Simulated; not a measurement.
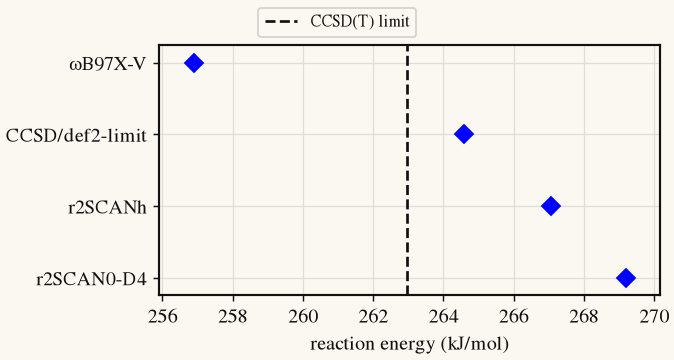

Electronic reaction energy of CH₆BFSSi (C[SiH2]B(F)S) → CH₆BFSSi (BSC(F)[SiH3]) (SMILES in brackets) at several levels (functionals in def2-TZVPP unless a basis is named), isolated molecules at PBE0-D4 triple-zeta geometries, minima by their frequencies, no zero-point or thermal terms. The line is frozen-core CCSD(T) at the basis limit (MP2 extrapolated from triple and quadruple zeta, plus CCSD(T) less MP2 in a smaller set). No dispersion term is added to r2SCANh.

What range do the values span, the line included?

From 256.9 kJ/mol (ωB97X-V) to 269.2 kJ/mol (r2SCAN0-D4).

Give the values.

```tsv
level	kJ/mol	less CCSD(T) limit
ωB97X-V	256.9	−6.1
CCSD/def2-limit	264.6	1.6
r2SCANh	267.1	4.1
r2SCAN0-D4	269.2	6.2
CCSD(T) limit	263.0	0.0
```

Caveats: one conformer of each flexible molecule.
